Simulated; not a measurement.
# Sb2Se3 (quintuple layer): the gap up the ladder of methods

Aim: the gap of Sb2Se3 (quintuple layer) at several levels of theory on one structure, with the time that each takes.

Method: density functionals, hybrids and G0W0, plane waves, PAW.

### 1. Set-up

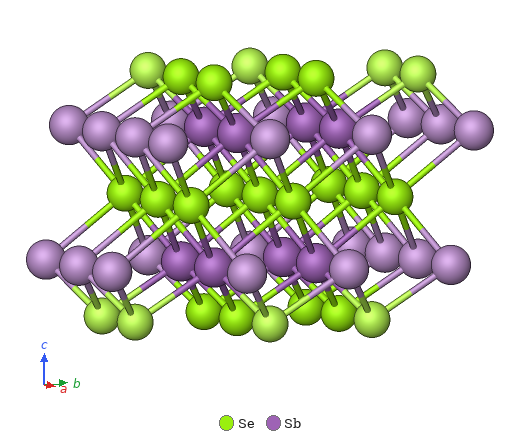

Start, viewed from the side, with the c axis up; selenium green, antimony purple. 2×2×1 cells are drawn. Some periodic images of atoms are drawn too.

The cell holds 5 atoms: 3 Se and 2 Sb. Its edges and angles: a = 4.063 Å, b = 4.063 Å, c = 37.000 Å, α = 90.0°, β = 90.0°, γ = 120.0°. Vacuum lies along c.

The structure was relaxed with PBE. The runs that relaxed it are not among those shown. Spin-orbit coupling is left out unless a step names it. The Coulomb interaction is cut off across the vacuum.

The logs state that the PAW files were generated under PBE.

### 2. PBE on the 6×6×1 mesh

Levels along a band path and on the mesh show where this functional puts the band edges.

This step: DFT, PBE, plane waves, PAW; PAW set soft_1.

Input file input.yaml:

```yaml
crystal:
  lattice:
    - [4.0634055082, 0.0, 0.0]
    - [-2.0317027541, 3.519012396, 0.0]
    - [0.0, 0.0, 37.0]
  atoms:
    - { symbol: Se, position: [0.0, 0.0, 0.5] }
    - { symbol: Sb, position: [0.3333333333, 0.6666666667, 0.5511895415] }
    - { symbol: Sb, position: [0.6666666667, 0.3333333333, 0.4488104585] }
    - { symbol: Se, position: [0.6666666667, 0.3333333333, 0.5932210228] }
    - { symbol: Se, position: [0.3333333333, 0.6666666667, 0.4067789772] }
  periodic: [true, true, false]
kpoints:
  mp_grid: { grid: [6, 6, 1] }
  band_path:
    path:
      - [0, 0, 0]
      - [0.5, 0, 0]
      - [0.3333333333333, 0.3333333333333, 0]
      - [0, 0, 0]
    npoints: 10
hamiltonian:
  xc: pbe
  pseudopotentials: { kind: paw, paw: { folder: soft_1 } }
scf:
  occupations: { method: fermi_dirac, width: 0.02 }
  n_extra_bands: 5
output:
  eigenvalues: true
  forces: true
  stress: true
  write_density: true
  write_potential: true
  elf: true
  volumetric_format: npy
```

On the command line:

```sh
$ dft run input.yaml --threads 4 --pin off --max-ram 17510MiB --backend cpu --events-out ev --progress --plain --runs-dir out
```

Numbers of over 12 decimals in the logs are rounded to 6 here.

Output:

```text
scf.n_extra_bands = 5 over 39 filled bands (N_el = 78.0): the run solves 44 bands
Engine: dft, aarch64-unknown-linux-gnu
Pseudopotentials: kind: paw
Pseudopotential: Se, paw, valence charge 16, recommended cutoff 420 eV (normal), soft_1/Se.paw
Pseudopotential: Sb, paw, valence charge 15, recommended cutoff 420 eV (normal), soft_1/Sb.paw
Functional definition: PBE
  parameter kappa = 0.804
  parameter beta = 0.066725
  exchange = pbe_x(kappa = kappa, mu = beta*pi^2/3)
  correlation = pbe_c(beta = beta)
Crystal: 5 atoms, lattice volume = 529.069 Å³
Basis set: ecut = 420 eV, 10299 PW (Γ), exchange–correlation on 60×60×500 points (8 copies of the dense FFT grid, shifted against one another)
Bands: 44, of which v1, the nominal top of the filled ones, is band 39 counted from 1 (38 counted from 0)
Symmetry: 12 space group operations
Space group: P-3m1 (ITA 164), of the structure as read, at distance tolerance 8.1e-5 Å
k-points: 7 of 36
Non-local potential: Se, projectors of the file, l = 0: 2, l = 1: 2, l = 2: 3, l = 3: 1
Non-local potential: Sb, projectors of the file, l = 0: 2, l = 1: 2, l = 2: 2, l = 3: 1
PAW form: soft (Blöchl's): semilocal exchange-correlation on the pseudo side does not see the compensation charge
PAW one-centre angular grid: Se, 590 points (default); XC on 64 Gauss nodes
PAW one-centre angular grid: Sb, 590 points (default); XC on 64 Gauss nodes
Initial density: superposition of atomic densities (neutral atoms: chi_scale 0, normalization atom)
Initial wavefunctions: pseudopotential atomic-orbital guess
Functional: x = pbe(κ = 0.804, μ = 0.219515), c = pbe(β = 0.066725)
SCF iter   1: F=—  HF=-29378.300282 eV  |F-HF|=—  |Δ(HF+E_count)|=         —  Δρ=1.44e-2  dr2=2.54e0  ethr=3.10e-3  ⟨swp⟩=16.7  Hψ=1609  notcnv=0
preconditioner: auto → Resta (q_TF=auto, 1.983 Å⁻¹)  ε∞=2.1  [insulator: Δε(μ)=1.047 eV  Ē_g=8.279 eV  σ=0.020 eV  W_gap=1.00  n_scr=88 (ndim 8)  ℏωp=8.5 eV  f_vac=0.719  D(μ)=0.00/eV (n_scr^D=0)  ε∞_Penn≈2.1  vacuum switching on, ρ_ref=5.0e-3 e/Å³]
SCF iter   2: F=—  HF=-29377.838556 eV  |F-HF|=—  |Δ(HF+E_count)|=   4.62e-1  Δρ=6.70e-3  dr2=1.25e0  ethr=3.10e-3  ⟨swp⟩=4.1  Hψ=559  notcnv=0  defer=6
SCF iter   3: F=—  HF=-29377.784443 eV  |F-HF|=—  |Δ(HF+E_count)|=   5.41e-2  Δρ=5.19e-3  dr2=7.11e-1  ethr=1.60e-3  ⟨swp⟩=3.6  Hψ=476  notcnv=0  defer=6
SCF iter   4: F=—  HF=-29377.719650 eV  |F-HF|=—  |Δ(HF+E_count)|=   6.48e-2  Δρ=2.64e-3  dr2=9.10e-2  ethr=9.12e-4  ⟨swp⟩=2.7  Hψ=457  notcnv=0  defer=6
SCF iter   5: F=—  HF=-29377.711819 eV  |F-HF|=—  |Δ(HF+E_count)|=   7.83e-3  Δρ=8.13e-4  dr2=8.77e-3  ethr=1.17e-4  ⟨swp⟩=3.0  Hψ=442  notcnv=0  defer=6
SCF iter   6: F=—  HF=-29377.711286 eV  |F-HF|=—  |Δ(HF+E_count)|=   5.33e-4  Δρ=1.58e-4  dr2=2.83e-4  ethr=1.12e-5  ⟨swp⟩=2.1  Hψ=398  notcnv=0  defer=6
SCF iter   7: F=—  HF=-29377.711305 eV  |F-HF|=—  |Δ(HF+E_count)|=   1.95e-5  Δρ=3.64e-5  dr2=7.86e-6  ethr=3.63e-7  ⟨swp⟩=3.1  Hψ=510  notcnv=0  defer=6
SCF iter   8: F=—  HF=-29377.711283 eV  |F-HF|=—  |Δ(HF+E_count)|=   2.20e-5  Δρ=6.31e-6  dr2=2.91e-7  ethr=1.01e-8  ⟨swp⟩=3.0  Hψ=597  notcnv=0  defer=6
SCF iter   9: F=-29377.711283 eV  HF=-29377.711283 eV  |F-HF|=6.44e-9  |Δ(HF+E_count)|=   2.32e-7  Δρ=2.14e-6  dr2=2.83e-8  ethr=1.28e-10  ⟨swp⟩=22.9  Hψ=3041  notcnv=0
SCF 1 converged in 9 iterations: F = -29377.711283 eV  dr2 = 2.83e-8
  Residual-converged pass: ⟨swp⟩=1.1  Hψ=337  notcnv=0  max |occ|·‖R‖ = 7.0e-9 eV (tolerance 1.0e-8 eV)  dr2=2.83e-8  dr2_onsite=9.84e-9  max |Δocc| = 1.7e-16
[...]
NSCF: frozen V_eff on 31 k-points
SCF converged after 9 iterations
Free energy (F): -29377.711283 eV
Harris-Foulkes:  -29377.711283 eV  (|F-HF|=6.44e-9)
Internal energy: -29377.711283 eV  (E = F + TS)
E sigma→0 (E₀):  -29377.711283 eV
Fermi energy:    -5.272034 eV
--- Per-component energies (eV) ---
  E_band       = -2581.709119
  E_kinetic    = 651.413207
  E_local      = -254509.798415  (includes V_loc(G=0)·N_el)
  E_nonlocal   = -286.961837
  E_hartree    = 126641.380135
  E_xc         = -453.381394
  E_vxc        = -452.501142  (∫ρ·V_xc dr)
  E_paw        = -15470.325697  (= ΣΔE_a)
  E_vpaw       = -1266.610317  (= ΣTr[D̂ρ^β])
  E_aug_tail   = -0.000847  (compensation charges beyond the density's cutoff)
  E_ewald      = 114049.963565
  E_smearing   = -0.000000  (= −TS)
  E_closure    = 0.000000  (closes the sum)
  Σ components = -29377.711283   (vs F -29377.711283, Δ=0.00e0)
--- Forces (eV/Å), atoms counted from 1 ---
  atom   1  Se     0.00000000     0.00000000     0.00000000
  atom   2  Sb     0.00000000    -0.00000000    -0.00029967
  atom   3  Sb     0.00000000     0.00000000     0.00029967
  atom   4  Se     0.00000000     0.00000000    -0.00019695
  atom   5  Se     0.00000000    -0.00000000     0.00019695
  max |Σ_I F_I| component: 2.31e-18 eV/Å
--- 2D stress c σ (N/m, compression-positive) ---
       -0.019737       0.000000       0.000000
       -0.000000      -0.019737      -0.000000
        0.000000       0.000000       0.000000
  P = ½ c Tr σ = -0.0197 N/m
--- Band table (eV; the first three rows and the last of 7) ---
  k-point 0: bands = [... 35 lower, -6.6108, -6.6108, -6.4926, -5.8558, -4.9514, -3.9276, -3.9276, -3.1053, ... 1 higher]
  k-point 1: bands = [... 35 lower, -7.2573, -6.5202, -5.9901, -5.6288, -4.2432, -3.5611, -3.4731, -3.0287, ... 1 higher]
  k-point 2: bands = [... 35 lower, -7.3268, -7.0566, -6.6704, -5.7282, -4.2235, -3.2468, -2.9513, -2.3664, ... 1 higher]
  k-point 6: bands = [... 35 lower, -8.2563, -7.3234, -6.0367, -6.0367, -3.6336, -2.7914, -2.7914, -1.5313, ... 1 higher]
```

Wall time 6 s (4 threads of Arm Neoverse V2, shared host); peak memory 1 GiB.

Reading the cycles: dr2 is the Hartree energy of the density residual (eV), the measure of convergence; HF is the Harris–Foulkes estimate of the energy, which meets the free energy F at convergence.

Numbers from this step:

| Property | Result |
| --- | --- |
| filled bands | 39 |
| gap | 0.5547 eV |
| valence top at | k = (0.250, 0.000, 0.000) |
| conduction bottom at | Γ |
| least direct gap | 0.9044 eV |
| cell height | 37.00 Å |
| thickness between outer atoms | 6.898 Å |
| ionisation potential (top face) | 5.506 eV |
| electron affinity (top face) | 4.951 eV |

Over mesh and path the gap is 0.555 eV, from k = (0.250, 0.000, 0.000) to k = Γ. The least direct gap found is 0.904 eV, at k = Γ.

### 3. PBE+SOC on the 6×6×1 mesh

This run has two-component orbitals with spin-orbit coupling.

This step: DFT, PBE with spin-orbit coupling, plane waves, PAW; PAW set soft_1.

Changes to input.yaml since step 2:

```diff
@@ -23,6 +23,9 @@
   xc: pbe
-  pseudopotentials: { kind: paw, paw: { folder: soft_1 } }
+  pseudopotentials: { kind: paw_fr, paw: { folder: soft_1 } }
 scf:
   occupations: { method: fermi_dirac, width: 0.02 }
-  n_extra_bands: 5
+  n_extra_bands: 10
+magnetization:
+  noncollinear: true
+  spin_orbit: true
 output:
@@ -31,5 +34 @@
   stress: true
-  write_density: true
-  write_potential: true
-  elf: true
-  volumetric_format: npy
```

Output:

```text
[...]
non-collinear run that drives no moment, with spin-orbit: no starting moment large enough to seed its density (crystal.atoms[].spin), no starting occupations that ask for one, no magnetisation constraint and no magnetic field, so the semilocal B_xc is pinned to zero
Crystal: 5 atoms, lattice volume = 529.069 Å³
Basis set: ecut = 420 eV, 10299 PW (Γ), exchange–correlation on 60×60×500 points (8 copies of the dense FFT grid, shifted against one another)
Bands: 88, of which v1, the nominal top of the filled ones, is band 78 counted from 1 (77 counted from 0)
Symmetry: 12 space group operations + 12 with time reversal
[...]
k-points: 7 of 36
Projection manifold: j_resolved (fully-relativistic pseudo-atomic orbitals)
[...]
atom   1  Se     0.00000000     0.00000000     0.00000000
  atom   2  Sb    -0.00000000    -0.00000000    -0.00556309
  atom   3  Sb     0.00000000     0.00000000     0.00556309
  atom   4  Se     0.00000000     0.00000000     0.01170741
  atom   5  Se     0.00000000    -0.00000000    -0.01170741
  max |Σ_I F_I| component: 3.47e-18 eV/Å
--- 2D stress c σ (N/m, compression-positive) ---
        0.030377       0.000000       0.000000
        0.000000       0.030377       0.000000
        0.000000       0.000000       0.000000
  P = ½ c Tr σ = 0.0304 N/m
--- Band table (eV; the first three rows and the last of 7) ---
  k-point 0: bands = [... 74 lower, -6.4332, -6.4332, -5.8282, -5.8282, -5.0258, -5.0258, -4.0763, -4.0763, ... 6 higher]
  k-point 1: bands = [... 74 lower, -5.9831, -5.9831, -5.6021, -5.6021, -4.3089, -4.3089, -3.5448, -3.5448, ... 6 higher]
  k-point 2: bands = [... 74 lower, -6.6429, -6.6429, -5.7060, -5.7060, -4.2543, -4.2543, -3.2487, -3.2487, ... 6 higher]
  k-point 6: bands = [... 74 lower, -6.0311, -6.0311, -6.0250, -6.0250, -3.6530, -3.6530, -2.9133, -2.9133, ... 6 higher]
[key lines of the parts left out:]
SCF converged after 9 iterations
Magnetization: |M| = 0.0000 μB,  M = (+0.0000, +0.0000, +0.0000) μB
Free energy (F): -29382.993174 eV
Fermi energy:    -5.295943 eV
```

The job ended after 93 s (4 threads; peak memory 3.1 GiB).

This step gave:

```
filled bands                    : 78
gap                             : 0.4611 eV
valence top at                  : k = (0.250, 0.000, 0.000)
conduction bottom at            : Γ
least direct gap                : 0.8024 eV
cell height                     : 37.00 Å
thickness between outer atoms   : 6.898 Å
ionisation potential (top face) : 5.487 eV
electron affinity (top face)    : 5.026 eV
```

Over mesh and path the gap is 0.461 eV, from k = (0.250, 0.000, 0.000) to k = Γ. The least direct gap found is 0.802 eV, at k = Γ. PBE+SOC against PBE: 0.461 − 0.555 = −0.094 eV, with the same mesh, set of files (read in its fully relativistic form for the spin-orbit run) and cutoff, and both edges at the same k points.

### 4. r2SCAN on the 6×6×1 mesh

r2SCAN is a meta-GGA: it depends on the kinetic-energy density as well as on the density and its gradient.

This step: DFT, r2SCAN, plane waves, PAW; PAW set soft_1.

input.yaml, the sections that differ from step 3:

```yaml
kpoints:
  mp_grid: { grid: [6, 6, 1] }
  band_path:
    path:
      - [0.0, 0.0, 0.0]
      - [0.5, 0.0, 0.0]
      - [0.3333333333, 0.3333333333, 0.0]
      - [0.25, 0.0, 0.0]
    npoints: 1
hamiltonian:
  xc: r2scan
  pseudopotentials: { kind: paw, paw: { folder: soft_1 } }
scf:
  occupations: { method: fixed }
  n_extra_bands: 5
# crystal, output: as in step 3
# magnetization: removed
```

Output:

```text
[...]
Crystal: 5 atoms, lattice volume = 529.069 Å³
Basis set: ecut = 500 eV, 13521 PW (Γ), exchange–correlation on 120×120×1080 points (64 copies of the dense FFT grid, shifted against one another)
Bands: 44, of which v1, the nominal top of the filled ones, is band 39 counted from 1 (38 counted from 0)
Symmetry: 12 space group operations
[...]
k-points: 7 of 36
[...]
k-point 0: bands = [... 35 lower, -6.9579, -6.9579, -6.7139, -5.9485, -4.9031, -4.0394, -4.0394, -3.0781, ... 1 higher]
  k-point 1: bands = [... 35 lower, -7.6107, -6.8693, -6.1902, -5.8226, -4.2372, -3.6628, -3.4952, -2.9932, ... 1 higher]
  k-point 2: bands = [... 35 lower, -7.6059, -7.3985, -7.0197, -5.8834, -4.2163, -3.3295, -2.9563, -2.3136, ... 1 higher]
  k-point 6: bands = [... 35 lower, -8.6182, -7.6818, -6.2731, -6.2731, -3.6353, -2.7906, -2.7906, -1.4836, ... 1 higher]
[key lines of the parts left out:]
SCF converged after 9 iterations
Free energy (F): -29434.046351 eV
Fermi energy:    -5.822632 eV
P = ½ c Tr σ = -1.1852 N/m
```

Elapsed: 9.4 s, on 4 threads; peak memory 1.9 GiB; 36 s of CPU time.

Numbers from this step:

| Quantity | Value |
| --- | --- |
| gap | 0.7771 eV |
| valence top at | k = (0.250, 0.000, 0.000) |
| conduction bottom at | Γ |
| least direct gap | 1.045 eV |
| ionisation potential (top face) | 5.680 eV |
| electron affinity (top face) | 4.903 eV |

Over mesh and listed points the gap is 0.777 eV, from k = (0.250, 0.000, 0.000) to k = Γ. The least direct gap found is 1.045 eV, at k = Γ. On the 6×6×1 mesh alone the same run gives 0.920 eV, so that mesh misses an edge of r2SCAN: 0.920 − 0.777 = +0.143 eV. r2SCAN against PBE: 0.777 − 0.555 = +0.222 eV. The runs also differ in plane-wave cutoff (420 eV and 500 eV), so how much of this comes from the functional alone is not known.

### 5. HSE06 on the 3×3×1 mesh

HSE06 mixes in a quarter of exact exchange at short range.

This step: DFT, HSE06, plane waves, PAW; PAW set soft_1.

Changes to input.yaml since step 4:

```diff
@@ -13,3 +13,3 @@
 kpoints:
-  mp_grid: { grid: [6, 6, 1] }
+  mp_grid: { grid: [3, 3, 1] }
   band_path:
@@ -22,3 +22,3 @@
 hamiltonian:
-  xc: r2scan
+  xc: hse06
   pseudopotentials: { kind: paw, paw: { folder: soft_1 } }
@@ -27,5 +27,8 @@
   n_extra_bands: 5
+  convergence: { dr2_threshold: 1.0e-10 }
 output:
   eigenvalues: true
-  forces: true
-  stress: true
+  write_density: true
+  write_potential: true
+  elf: true
+  volumetric_format: npy
```

Output:

```text
[...]
davidson cushion auto → on  (no smearing: the cushion is to keep the highest requested band from converging to the state above it; pin scf.eigensolver.cushion to override)
Crystal: 5 atoms, lattice volume = 529.069 Å³
Basis set: ecut = 420 eV, 10299 PW (Γ)
Bands: 44, of which v1, the nominal top of the filled ones, is band 39 counted from 1 (38 counted from 0)
Symmetry: 12 space group operations
[...]
k-points: 3 of 9
[...]
Internal energy: -29390.257717 eV  (E = F + TS)
E sigma→0 (E₀):  -29390.257717 eV
Fermi energy:    -6.113082 eV
[...]
--- Band table (eV) ---
  k-point 0: bands = [... 35 lower, -7.2697, -7.2697, -6.9772, -6.1304, -4.8829, -3.8866, -3.8866, -2.9863, ... 1 higher]
  k-point 1: bands = [... 35 lower, -7.9286, -7.7112, -7.3276, -6.1131, -4.1400, -3.1498, -2.7936, -2.1504, ... 1 higher]
  k-point 2: bands = [... 35 lower, -9.0104, -7.9951, -6.5268, -6.5268, -3.5204, -2.6100, -2.6100, -1.2455, ... 1 higher]
  the weakly bound empty levels are not read free of the cell's end (exact_exchange)
[key lines of the parts left out:]
Free energy (F): -29390.257717 eV
```

Wall time 70 s (4 threads); peak memory 3.9 GiB; 4.3 min of CPU time.

Numbers from this step:

| Quantity | Value |
| --- | --- |
| gap | 1.003 eV |
| valence top at | k = (0.250, 0.000, 0.000) |
| conduction bottom at | Γ |
| least direct gap | 1.248 eV |
| ionisation potential (top face) | 5.885 eV |
| electron affinity (top face) | 4.883 eV |
| exact-exchange fraction | 0.25 |

Over mesh and listed points the gap is 1.003 eV, from k = (0.250, 0.000, 0.000) to k = Γ. The least direct gap found is 1.248 eV, at k = Γ. On the 3×3×1 mesh alone the same run gives 1.230 eV, so that mesh misses an edge of HSE06: 1.230 − 1.003 = +0.227 eV. HSE06 against PBE: 1.003 − 0.555 = +0.448 eV. The runs also differ in mesh (6×6×1 and 3×3×1), so how much of this comes from the functional alone is not known. The program's warnings for this run: xc potential rough in thin density.

### 6. PBE0 on the 3×3×1 mesh

PBE0 mixes in a quarter of exact exchange at all distances.

This step: DFT, PBE0, plane waves, PAW; PAW set soft_1.

Changes to input.yaml since step 5:

```diff
@@ -22,3 +22,3 @@
 hamiltonian:
-  xc: hse06
+  xc: pbe0
   pseudopotentials: { kind: paw, paw: { folder: soft_1 } }
@@ -27,8 +27,3 @@
   n_extra_bands: 5
-  convergence: { dr2_threshold: 1.0e-10 }
 output:
   eigenvalues: true
-  write_density: true
-  write_potential: true
-  elf: true
-  volumetric_format: npy
```

Output:

```text
[...]
Crystal: 5 atoms, lattice volume = 529.069 Å³
Basis set: ecut = 420 eV, 10299 PW (Γ)
Bands: 44, of which v1, the nominal top of the filled ones, is band 39 counted from 1 (38 counted from 0)
Symmetry: 12 space group operations
[...]
k-points: 3 of 9
[...]
SCF iter   8: F=-29377.702854 eV  HF=-29377.702881 eV  |F-HF|=2.61e-5  |Δ(HF+E_count)|=   4.33e-7  Δρ=3.63e-5  dr2=1.57e-5  ethr=1.10e-7  ⟨swp⟩=3.3  Hψ=394  notcnv=0
[...]
Internal energy: -29388.415198 eV  (E = F + TS)
E sigma→0 (E₀):  -29388.415198 eV
Fermi energy:    -6.436232 eV
[...]
--- Band table (eV) ---
  k-point 0: bands = [... 35 lower, -7.6190, -7.6190, -7.3282, -6.4372, -4.5843, -3.5655, -3.5655, -2.6466, ... 1 higher]
  k-point 1: bands = [... 35 lower, -8.2993, -8.0594, -7.6757, -6.4362, -3.8274, -2.8212, -2.4660, -1.7969, ... 1 higher]
  k-point 2: bands = [... 35 lower, -9.3986, -8.3391, -6.8550, -6.8550, -3.1932, -2.2832, -2.2832, -0.8763, ... 1 higher]
  the weakly bound empty levels are not read free of the cell's end (exact_exchange)
[key lines of the parts left out:]
Free energy (F): -29388.415198 eV
```

Wall time 65 s (4 threads); peak memory 4 GiB.

This step gave:

- gap: 1.565 eV
- valence top at: k = (0.250, 0.000, 0.000)
- conduction bottom at: Γ
- least direct gap: 1.853 eV
- ionisation potential (top face): 6.149 eV
- electron affinity (top face): 4.584 eV
- exact-exchange fraction: 0.25

Over mesh and listed points the gap is 1.565 eV, from k = (0.250, 0.000, 0.000) to k = Γ. The least direct gap found is 1.853 eV, at k = Γ. On the 3×3×1 mesh alone the same run gives 1.852 eV, so that mesh misses an edge of PBE0: 1.852 − 1.565 = +0.287 eV. PBE0 against HSE06: 1.565 − 1.003 = +0.562 eV, with the same mesh, files and cutoff, and both edges at the same k points.

[end of part 1 of 2]

[Paths, hosts, dates, memory and timing lines, banners, echoed tables and standing remarks are left out of the program output.]

[Logs are printed without paths, hosts, clocks, repeated set-up lines and the standing remarks that a program may print on its own settings, such as how far it seeks lower states.]

[Runs of the session that timed out or met a known fault of the program may be left out.]

[Cells called generated may have been cut or substituted from an entry of the Crystallography Open Database or the Materials Project.]

[Hosts, paths, dates, database ids (printed as entryN), source tags and the programs' standing remarks are cut or masked in the printed files.]
